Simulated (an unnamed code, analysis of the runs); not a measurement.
# Scatterers in a linear Ti chain, part 6 of 7

Which defect blocks the current most, and in which spin?

unnamed code; DFT PBEsol, plane waves, PAW; relaxation of a chain's period (the session's first sound run).

So far. Step 7 (Relaxing the junction, 13 atoms, cutoff 420 eV, PAW set …): The largest force component on a free atom ends at 0.011 eV/Å, under the limit of 0.03. S ends nearest to Ti at 2.29 Å, Ti at 2.29 Å and Ti at 2.31 Å. 5 atoms of the wire itself, hydrogen apart, moved by over 0.45 Å, up to 2.94 Å. Step 9 (Relaxation of the scattering region, 12 atoms, cutoff …): The largest force component on a free atom ends at 0.004 eV/Å, under the limit of 0.03.

### 10. The open system, 12 atoms, cutoff 500 eV, PAW set dft+soft 2

This step: DFT PBEsol, plane waves, PAW; transmission of a junction in a chain (unnamed code).

The transmission is computed for this geometry in the same way.

input.yaml reads:

```yaml
crystal:
  lattice:
    - [7.5, 0.0, 0.0]
    - [0.0, 7.5, 0.0]
    - [0.0, 0.0, 30.5560591218]
  atoms:
    - { symbol: Ti, position: [0.5, 0.5, 0.0], spin: 1.91 }
    - { symbol: Ti, position: [0.5, 0.5, 0.084609676], spin: 1.91 }
    - { symbol: Ti, position: [0.5, 0.5, 0.169219352], spin: 1.91 }
    - { symbol: Ti, position: [0.5, 0.5, 0.253829028], spin: 1.91 }
    - { symbol: Ti, position: [0.5, 0.5, 0.358340817] }
    - { symbol: Tc, position: [0.5, 0.5, 0.41779751], spin: -0.27 }
    - { symbol: Ti, position: [0.5, 0.5, 0.5131534222], spin: 0.07 }
    - { symbol: Tc, position: [0.5, 0.5, 0.5730962836], spin: -0.27 }
    - { symbol: Ti, position: [0.5, 0.5, 0.661561296], spin: 1.91 }
    - { symbol: Ti, position: [0.5, 0.5, 0.746170972], spin: 1.91 }
    - { symbol: Ti, position: [0.5, 0.5, 0.830780648], spin: 1.91 }
    - { symbol: Ti, position: [0.5, 0.5, 0.915390324], spin: 1.91 }
magnetization:
  spin_polarized: true
kpoints:
  mp_grid: { grid: [1, 1, 4] }
scf:
  occupations: { method: fermi_dirac, width: 0.05 }
hamiltonian:
  xc: pbesol
output:
  transmission:
    e_range: [-2, 2]
    de: 0.035
    kmesh: [1, 1]
    reduced_basis: true
    leads: [[11, 0]]
  dos: { projected: true, e_range: [-4, 3] }
  write_potential: true
  write_density: true
  volumetric_format: npy
```

On the command line:

```
dft run input.yaml --threads 4 --pin off --max-ram 8192MiB --backend cpu --events-out ev --progress --plain --runs-dir out
```

Numbers of over 12 decimals in the logs are rounded to 6 here.

Log:

```text
[...]
Crystal: 12 atoms, lattice volume = 1718.778 Å³
Basis set: ecut = 500 eV, 43743 PW (Γ)
Bands: 100, of which v1, the nominal top of the filled ones, is band 75 counted from 1 (74 counted from 0)
Symmetry: 8 space group operations
[...]
k-points: 3 of 4 (time reversal used)
[...]
Starting moments: Σ|m| = 15.89 μB on 11 of 12 sites
[...]
SCF iter   1: F=—  HF=-35366.487736 eV  |F-HF|=—  |Δ(HF+E_count)|=         —  Δρ=2.23e-2 (↑2.23e-2 ↓1.74e-2)  dr2=9.68e1  dr2_m=6.08e-1  M=19.400 μB ∫|m|=19.783 μB  β_m=0.30  ethr=3.10e-3  ⟨swp⟩=7.5  Hψ=2290  notcnv=0
[...]
SCF iter  27: F=-35369.536988 eV  HF=-35369.536988 eV  |F-HF|=5.91e-9  |Δ(HF+E_count)|=   2.99e-7  Δρ=2.77e-7 (↑2.77e-7 ↓2.08e-7)  dr2=7.02e-9  dr2_m=4.70e-10  M=23.580 μB ∫|m|=24.931 μB  ethr=2.64e-11  ⟨swp⟩=20.8  Hψ=2802  notcnv=0
SCF 1 converged in 27 iterations: F = -35369.536988 eV  dr2 = 7.02e-9
[...]
transmission: 84 of 504 steps passed
transmission: 126 of 504 steps passed
[...]
transmission: 504 of 504 steps passed
Symmetry: 4 space group operations
[...]
SCF iter   3: F=—  HF=-35369.535561 eV  |F-HF|=—  |Δ(HF+E_count)|=   1.30e-1  Δρ=1.62e-3 (↑1.62e-3 ↓1.56e-4)  dr2=4.47e-1  dr2_m=1.00e-2  M=23.612 μB ∫|m|=25.055 μB  ethr=1.34e-6  ⟨swp⟩=1.0  Hψ=2275  notcnv=0
[...]
SCF converged after 27 iterations
Magnetization: 23.5798 μB (86.7899 up, 63.2101 down)
Absolute magnetization: 24.9353 μB (∫|ρ↑−ρ↓|, with the PAW one-centre terms)
[...]
Per-site moments (μB) at R_I (Å): [(1.904872, 1.066452), (1.914051, 1.066452), (1.889393, 1.066452), (1.875883, 1.066452), (-0.048900, 0.749414), (0.266058, 0.749414), (0.051610, 0.755542), (-0.259045, 0.755542), (1.747658, 1.066452), (1.893231, 1.066452), (1.911820, 1.066452), (1.905802, 1.066452)]
Free energy (F): -35369.536988 eV
[...]
Internal energy: -35369.352908 eV  (E = F + TS)
E sigma→0 (E₀):  -35369.444948 eV
Entropy (-TS):   -0.184080 eV (-15.340 meV/atom)
Fermi energy:    -1.418844 eV
[...]
--- Band table (eV; the first three rows and the last of 6) ---
  k-point 0 ↑: bands = [... 71 lower, -2.0779, -1.9738, -1.8662, -1.8203, -1.8065, -1.8003, -1.7638, -1.7307, ... 21 higher]
  k-point 1 ↑: bands = [... 71 lower, -1.9738, -1.8843, -1.8650, -1.8206, -1.8200, -1.7835, -1.7630, -1.7278, ... 21 higher]
  k-point 2 ↑: bands = [... 71 lower, -1.9738, -1.8636, -1.8266, -1.8208, -1.7723, -1.7623, -1.7426, -1.7250, ... 21 higher]
  k-point 2 ↓: bands = [... 71 lower, -0.6679, -0.6679, -0.5666, -0.3442, -0.3442, -0.3309, -0.1171, -0.0629, ... 21 higher]
--- Transmission ---
  basis      : 593 plane waves across, 42 finite elements along
  points     : 1, standing for a mesh of 1 x 1
[...]
filled         : 10.5 meV under the level at which it is neutral
    channels       : 6.000000e0 up, 1.000000e0 down
[...]
junction   : crystal 0 to crystal 0, -0.59 to 27.38 Å
    transmission   : 8.008803e-1 up, 6.326532e-1 down
[...]
conductance    : 9.8539e13 S/m² at 300 K (9.8503e13 on every other energy)
[...]
resistance     : 5.5299e-3 Ω µm² beyond half of each lead's own
```

Wall time 1.7 min (4 threads of AMD EPYC 9R45, shared host); peak memory 4.8 GiB.

This step gave:

| Item | Value |
| --- | --- |
| energy at zero smearing | -35369.4449 eV |
| total moment | 23.58 μB |
| absolute moment | 24.94 μB |
| transmission at the energy nearest the Fermi level, spin up | 0.8009 |
| transmission at the energy nearest the Fermi level, spin down | 0.6327 |
| step of the lead's Hamiltonian | 27.2 meV |
| conductance of the junction | 0.7154 G₀ |

Table of transmission by energy, zero at the Fermi level:

```
energy (eV)  spin up  spin down
    -2.0000    0.570          0
    -1.7550    0.351      0.406
    -1.6850    0.387      0.975
    -1.5100   0.0637      0.291
    -1.2650    0.339      0.648
    -1.0550    0.993      0.819
    -0.9850    0.955      0.810
    -0.7400    0.849      0.814
    -0.4950    0.824      0.955
    -0.3900     1.59      0.994
    -0.2500    0.872      0.931
    -0.2150    0.985      0.894
    -0.0050    0.801      0.633
     0.2400    0.779      0.441
     0.4850    0.674      0.381
     0.7650    0.493      0.372
     1.0100    0.462      0.371
     1.0450    0.580      0.371
     1.2550    0.316      0.378
     1.5000    0.121      0.393
     1.7450   0.0475      0.379
```

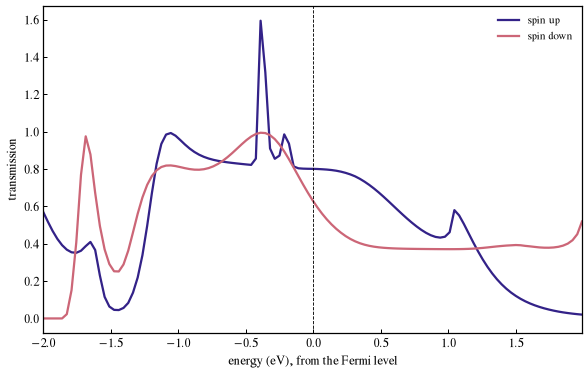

Transmission, plotted against energy.

Open channels of the lead against energy, zero at the Fermi level:

```csv
energy (eV),spin up,spin down
-2.000,1,0
-1.790,1,1
-1.615,3,1
-1.405,3,1
-1.195,4,1
-0.985,4,1
-0.810,4,1
-0.600,4,1
-0.390,5,1
-0.215,6,1
-0.005,6,1
0.205,6,1
0.415,6,4
0.590,5,4
0.800,4,4
1.010,2,4
1.185,1,4
1.395,1,6
1.605,1,6
1.815,1,6
```

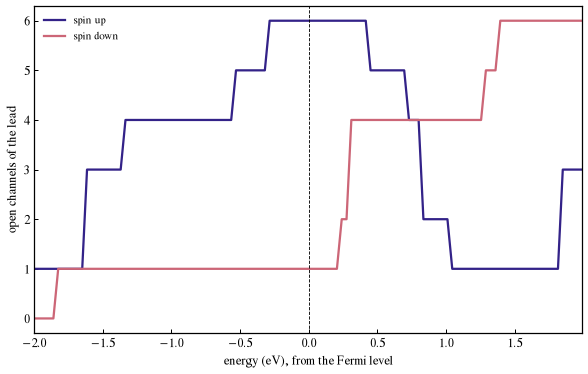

Open channels of the lead, plotted against energy.

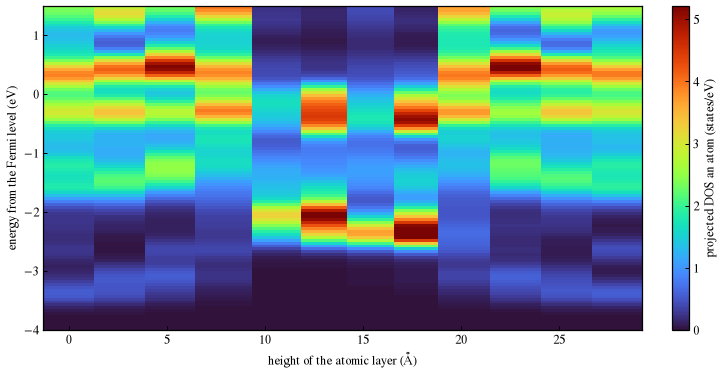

Projected DOS an atom over height of the atomic layer and energy from the Fermi level. Layers: Ti Ti Ti Ti Ti Tc Ti Tc Ti Ti Ti Ti (hydrogen named only where alone); broadened by a Gaussian of 0.15 eV, since few k-points sample the long cell.

Site moment by atom:

```csv
atom,site moment (μB)
Ti1,1.90
Ti2,1.91
Ti3,1.89
Ti4,1.88
Ti5,-0.05
Tc6,0.27
Ti7,0.05
Tc8,-0.26
Ti9,1.75
Ti10,1.89
Ti11,1.91
Ti12,1.91
```

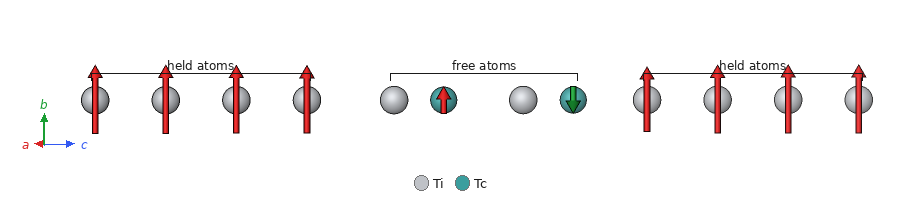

Site moment as arrows, the longest 1.91 μB. Up and down stand for the sign. Arrows give size and sign along the axis of quantisation, drawn up and down the page. Each arrow also spans its atom, so small moments look longer than they are. The two directions have two colours.

The conductance is 0.715 G₀, with 6 spin-up and 1 spin-down channels open in the lead. The lead's Hamiltonian steps by 27.2 meV, which the program calls too much for a lead.

### 11. Conductance and thermopower from T(E), 12 atoms, PAW set dft+soft 2

This step: Landauer integrals over the computed T(E), interpolated linearly between its energies (analysis of the runs above).

Numbers from this step:

```yaml
conductance_at_300_k_interpolated_from_t_e: 0.7155 G₀
thermopower_at_300_k: 5.850 μV/K
lorenz_number_over_l0: 1.006
spin_polarisation_of_the_transmission: 12.15 %
```

T(E) held rigid; rough near sharp steps of T(E). The conductance at 300 K by shift of the leads' level:

```
shift of the leads' level (eV)  conductance at 300 K (G₀)
                         -1.50                      0.200
                         -1.25                      0.543
                         -1.00                      0.886
                         -0.75                      0.834
                         -0.50                      0.898
                         -0.25                      0.920
                          0.00                      0.715
                          0.25                      0.607
                          0.50                      0.522
                          0.75                      0.438
                          1.00                      0.424
                          1.25                      0.352
                          1.50                      0.257
```

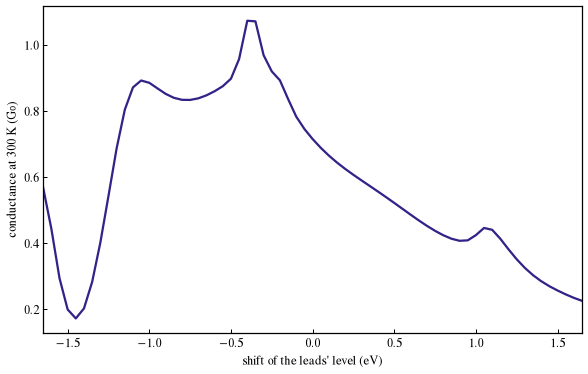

Conductance at 300 K against shift of the leads' level.

T(E) held rigid; rough near sharp steps of T(E). The thermopower at 300 K by shift of the leads' level:

```csv
shift of the leads' level (eV),thermopower at 300 K (μV/K)
-1.50,43.8
-1.25,-38.5
-1.00,1.96
-0.75,-0.389
-0.50,-6.21
-0.25,5.31
0.00,5.85
0.25,4.19
0.50,4.93
0.75,4.75
1.00,-6.80
1.25,11.7
1.50,7.02
```

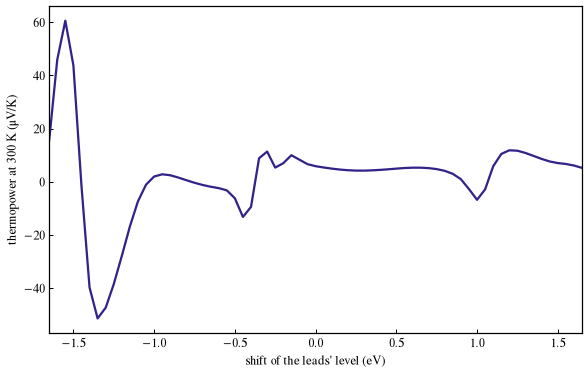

Thermopower at 300 K, plotted against shift of the leads' level.

The two levels move by half the bias each and T(E) is held rigid. Table of current from the zero-bias T(E) by bias:

```csv
bias (V),current from the zero-bias T(E) (μA)
0.000,0
0.100,5.55
0.200,11.1
0.300,16.8
0.400,22.6
0.500,28.5
0.600,34.5
0.700,40.7
0.800,47.1
0.900,53.1
1.000,58.8
1.100,64.2
1.200,69.5
1.300,74.6
1.400,79.7
1.500,84.6
1.600,89.5
1.700,94.4
1.800,99.3
1.900,104
2.000,109
```

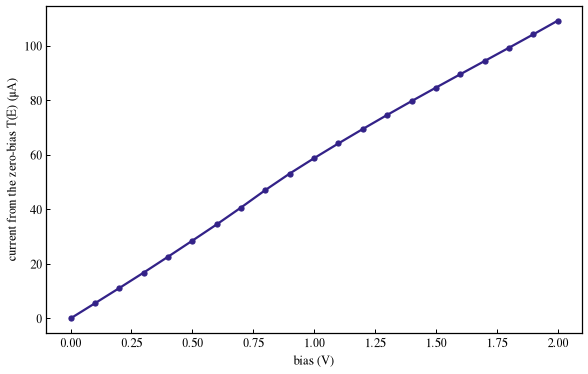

Current from the zero-bias T(E) against bias.

The thermopower is 5.85 μV/K. The Lorenz ratio is 1.01, where the Wiedemann-Franz law gives 1. Moving the level by up to 0.1 eV either way gives 4.9 to 8.3 μV/K.

(Part 6 of 7 ends here.)

[Logs are printed without paths, hosts, clocks, repeated set-up lines and the standing remarks that a program may print on its own settings, such as how far it seeks lower states.]

[Hosts, paths, dates, database ids (printed as entryN), source tags and the programs' standing remarks are cut or masked in the printed files.]
